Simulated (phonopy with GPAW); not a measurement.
# How the atoms of PtSe₂ vibrate

A single layer of PtSe₂ with a hexagonal cell, 2.6 Å from its lowest to its highest nuclei, a = 3.669 Å in the plane. The arrows show how the atoms move in three of the vibrations at the zone centre; half a period later all arrows turn round. Modes computed with LDA in GPAW and phonopy by finite displacements in a 1 × 1 × 1 supercell (9 × 9 × 1 k-points for the unit cell).

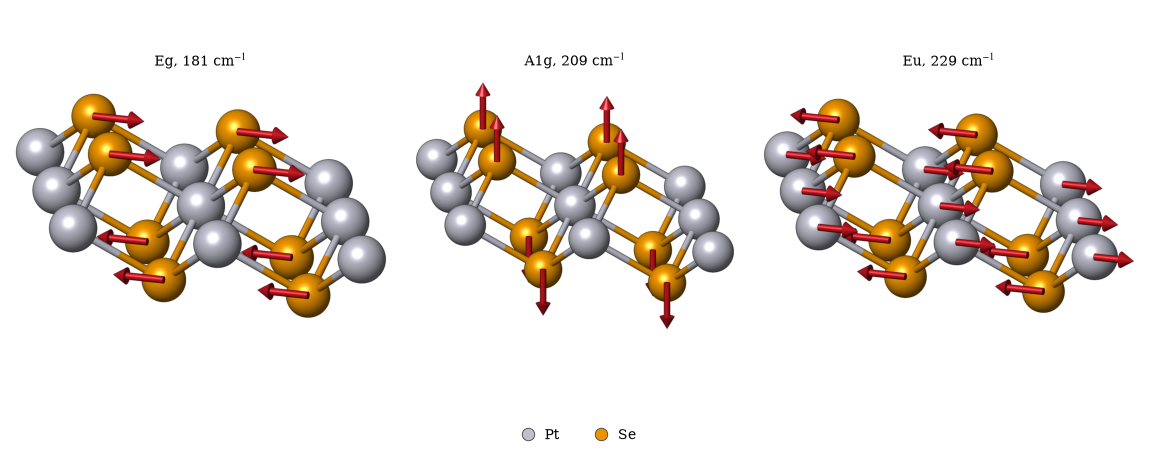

- The Eg mode at 181 cm⁻¹ is twofold, so the motion can also point elsewhere; in it only Se atoms move.
- The A1g mode at 209 cm⁻¹: only Se atoms move.
- The Eu mode at 229 cm⁻¹ is twofold, so the motion can also point elsewhere; in it Se has 55 % of the kinetic energy.

The run (GPAW, forces on displaced supercells, LDA, PtSe2, 3 atoms, k-mesh 9×9×1, supercell 1×1×1) took 4.7 min on 2 MPI ranks of Arm Neoverse V1, shared host.
